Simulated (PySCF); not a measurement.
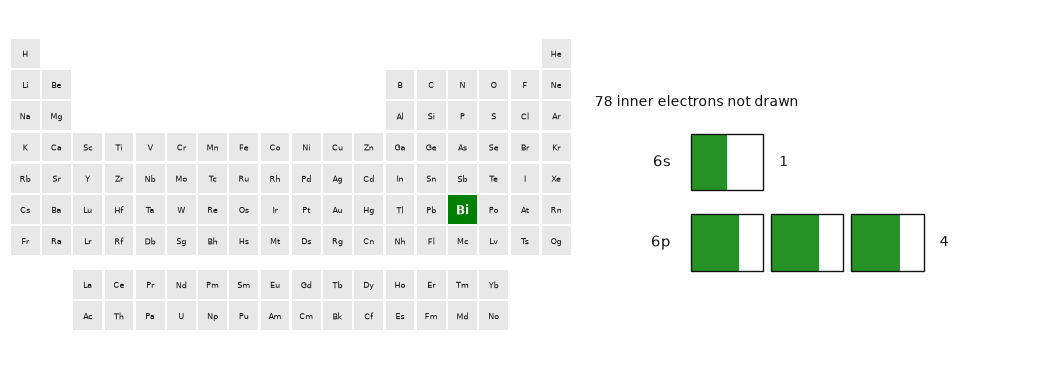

Fig. 1: Left, the place of bismuth in the periodic table; right, the outer shells of the nominal configuration: a box for each of the 2l + 1 orbitals, shaded by the share of the shell that is filled, with the electron count at the right.

**Bi: atomic calculation**

- system: Bi, configuration 1s2 2s2 2p6 3s2 3p6 3d10 4s2 4p6 4d10 4f14 5s2 5p6 5d10 6s1 6p4, multiplicity 4.
- method: unrestricted CCSD(T), aug-cc-pVTZ-PP with ECP60, scalar-relativistic core potential (PySCF)

**The input**
```python
from pyscf import gto, scf, dft, mp, cc
mol = gto.M(atom="Bi 0 0 0", charge=0, spin=3, symmetry="D2h",
            basis="aug-cc-pVTZ-PP",
            ecp="aug-cc-pVTZ-PP")
mf = scf.UHF(mol)
mf.irrep_nelec = {'Ag': (4, 3), 'B1g': (1, 1), 'B2g': (1, 1), 'B3g': (1, 1), 'B1u': (2, 1), 'B2u': (2, 2), 'B3u': (2, 1)}
mf.kernel()
mycc = cc.CCSD(mf, frozen=9).run()
mycc.ccsd_t()
```

The script is an equivalent of what the driver set up; the driver started from orbitals of its own, so the log can be shorter than this script's would be, and it computed the properties (radii, ⟨L²⟩, response) afterwards. It held the occupations shell by shell, which the script's counts by irreducible representation don't always enforce.

**Output (extracts)**
```
CC2 = 0
CCSD nocc = (np.int64(4), np.int64(1)), nmo = (46, 46)
frozen orbitals [[0, 1, 2, 3, 4, 5, 6, 7, 8], [0, 1, 2, 3, 4, 5, 6, 7, 8]]
max_cycle = 100
direct = 0
conv_tol = 1e-08
conv_tol_normt = 1e-06
diis_space = 8
diis_start_cycle = 0
Init t2, MP2 energy = -0.0533105588645757
Init E_corr(UCCSD) = -0.0533105588660332
cycle = 1  E_corr(UCCSD) = -0.0650330779576772  dE = -0.0117225191  norm(t1,t2) = 0.101305
cycle = 2  E_corr(UCCSD) = -0.0703905421791462  dE = -0.00535746422  norm(t1,t2) = 0.0876068
cycle = 3  E_corr(UCCSD) = -0.0749991498770733  dE = -0.0046086077  norm(t1,t2) = 0.0856576
cycle = 4  E_corr(UCCSD) = -0.0724975496389706  dE = 0.00250160024  norm(t1,t2) = 0.0870227
cycle = 5  E_corr(UCCSD) = -0.0747528306508288  dE = -0.00225528101  norm(t1,t2) = 0.0798405
cycle = 6  E_corr(UCCSD) = -0.0627987500469216  dE = 0.0119540806  norm(t1,t2) = 0.082049
cycle = 7  E_corr(UCCSD) = -0.0467658662937146  dE = 0.0160328838  norm(t1,t2) = 0.0681091
cycle = 8  E_corr(UCCSD) = -0.0586969885328866  dE = -0.0119311222  norm(t1,t2) = 0.0244162
cycle = 9  E_corr(UCCSD) = -0.0546407696185216  dE = 0.00405621891  norm(t1,t2) = 0.0454124
cycle = 10  E_corr(UCCSD) = -0.0533250971403503  dE = 0.00131567248  norm(t1,t2) = 0.0284905
cycle = 11  E_corr(UCCSD) = -0.0515968985194611  dE = 0.00172819862  norm(t1,t2) = 0.0232216
cycle = 12  E_corr(UCCSD) = -0.0505521296829216  dE = 0.00104476884  norm(t1,t2) = 0.014457
cycle = 13  E_corr(UCCSD) = -0.0491693986108258  dE = 0.00138273107  norm(t1,t2) = 0.00801648
cycle = 14  E_corr(UCCSD) = -0.0495951745830834  dE = -0.000425775972  norm(t1,t2) = 0.00314232
cycle = 15  E_corr(UCCSD) = -0.0491989939400646  dE = 0.000396180643  norm(t1,t2) = 0.00186232
cycle = 16  E_corr(UCCSD) = -0.0494638411676349  dE = -0.000264847228  norm(t1,t2) = 0.00123501
cycle = 17  E_corr(UCCSD) = -0.0493688184611297  dE = 9.50227065e-05  norm(t1,t2) = 0.000516995
cycle = 18  E_corr(UCCSD) = -0.0493865367392606  dE = -1.77182781e-05  norm(t1,t2) = 8.99318e-05
cycle = 19  E_corr(UCCSD) = -0.0493779123823272  dE = 8.62435693e-06  norm(t1,t2) = 6.3978e-05
cycle = 20  E_corr(UCCSD) = -0.0493779851387822  dE = -7.2756455e-08  norm(t1,t2) = 1.11628e-05
cycle = 21  E_corr(UCCSD) = -0.0493780983872363  dE = -1.13248454e-07  norm(t1,t2) = 4.06774e-06
cycle = 22  E_corr(UCCSD) = -0.0493781219416403  dE = -2.35544041e-08  norm(t1,t2) = 2.20974e-06
cycle = 23  E_corr(UCCSD) = -0.0493781071877277  dE = 1.47539126e-08  norm(t1,t2) = 2.2116e-06
cycle = 24  E_corr(UCCSD) = -0.0493781198481107  dE = -1.2660383e-08  norm(t1,t2) = 2.39525e-06
cycle = 25  E_corr(UCCSD) = -0.0493781011084342  dE = 1.87396765e-08  norm(t1,t2) = 1.94044e-06
cycle = 26  E_corr(UCCSD) = -0.0493780754202762  dE = 2.5688158e-08  norm(t1,t2) = 1.8664e-06
cycle = 27  E_corr(UCCSD) = -0.0493781853189198  dE = -1.09898644e-07  norm(t1,t2) = 1.99688e-06
cycle = 28  E_corr(UCCSD) = -0.0493782253006572  dE = -3.99817374e-08  norm(t1,t2) = 1.57045e-06
cycle = 29  E_corr(UCCSD) = -0.0493781922463092  dE = 3.3054348e-08  norm(t1,t2) = 1.61245e-06
cycle = 30  E_corr(UCCSD) = -0.0493781821503153  dE = 1.00959939e-08  norm(t1,t2) = 1.5392e-06
cycle = 31  E_corr(UCCSD) = -0.0493782038209084  dE = -2.16705931e-08  norm(t1,t2) = 1.55492e-06
cycle = 32  E_corr(UCCSD) = -0.0493781632512377  dE = 4.05696707e-08  norm(t1,t2) = 1.6424e-06
cycle = 33  E_corr(UCCSD) = -0.0493781038492816  dE = 5.94019561e-08  norm(t1,t2) = 1.41428e-06
cycle = 34  E_corr(UCCSD) = -0.0493780887674408  dE = 1.50818408e-08  norm(t1,t2) = 1.13632e-06
cycle = 35  E_corr(UCCSD) = -0.0493780732132984  dE = 1.55541424e-08  norm(t1,t2) = 9.96421e-07
cycle = 36  E_corr(UCCSD) = -0.0493780911931751  dE = -1.79798767e-08  norm(t1,t2) = 1.04182e-06
cycle = 37  E_corr(UCCSD) = -0.0493781183111582  dE = -2.71179831e-08  norm(t1,t2) = 9.81744e-07
cycle = 38  E_corr(UCCSD) = -0.0493781380506877  dE = -1.97395295e-08  norm(t1,t2) = 9.61321e-07
cycle = 39  E_corr(UCCSD) = -0.0493781301097635  dE = 7.94092424e-09  norm(t1,t2) = 9.89998e-07
UCCSD converged
E(UCCSD) = -213.3032715910269  E_corr = -0.04937813010976348
UCCSD(T) correction = -0.013387714650619
```

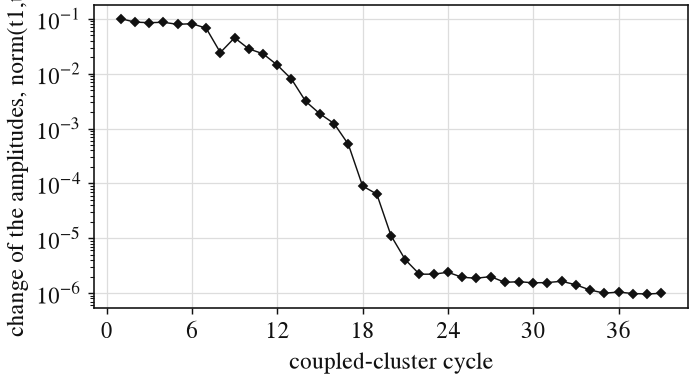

Fig. 2: Convergence: change of the amplitudes, norm(t1,t2) against the coupled-cluster cycle. The residual lingers near 1.6 × 10⁻⁶ from about step 22 to 39 before it falls again. It goes from 0.10 to 9.9×10⁻⁷ in 39 steps.

**Summary**

| quantity | value |
| --- | --- |
| outcome | converged |
| total energy (valence electrons, under a core potential) | −213.316659 hartree |
| CCSD correlation | −0.049378 hartree |
| (T) correction | −0.013388 hartree |
| CCSD energy | −213.303272 hartree |
| T1 diagnostic | 0.017 |
| hardware | 1 CPU thread, shared host |
| CPU time | 3.2 s (integrals apart) |

**Remarks**

This is not the ground configuration of the species. To bear in mind: largest double amplitude above 0.15.
